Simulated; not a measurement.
```sh
dft run in.yaml --threads 2 --pin off --events-out ev --progress --plain --max-ram 4352MiB
```

```yaml
crystal:
  periodic: [false, false, false]
  atoms:
    - {symbol: O, position_ang: [0.243507, 1.640168, -0.114282]}
    - {symbol: C, position_ang: [-0.042992, -1.425972, -0.213049]}
    - {symbol: Si, position_ang: [-0.675885, -1.579170, 1.291660]}
    - {symbol: H, position_ang: [0.369187, -1.371663, -1.211276]}
    - {symbol: H, position_ang: [0.257693, 0.664002, 0.041292]}
    - {symbol: H, position_ang: [-0.701304, 1.802365, -0.168476]}
basis:
  gaussian: {orbitals: "def2-TZVPPD.json"}
total_charge: -1
hamiltonian: {xc: r2scan, dispersion: d4}
```

What structure does this define?

It has 6 atoms: 1 carbon, 3 hydrogen, 1 oxygen and 1 silicon (CH3OSi(-)). Judged by distances it falls into 2 fragments: H2O, CHSi. This geometry has C1 symmetry. Coordination: 1 O bent; 1 C linear.

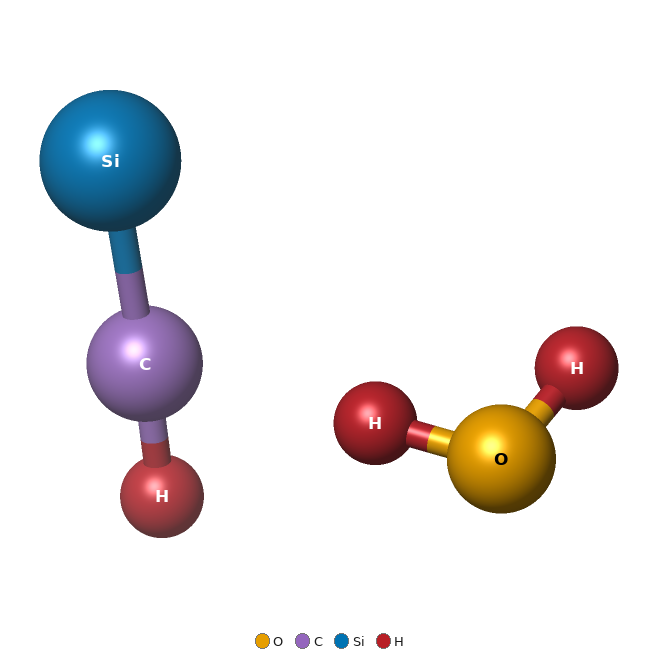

Cost: the r2SCAN-D4/def2-TZVPPD run behind this (6 atoms in its input) took 3 s (wall time) on 2 threads of Arm Neoverse V1. The host was shared, so the time is rough. The program was a development build.
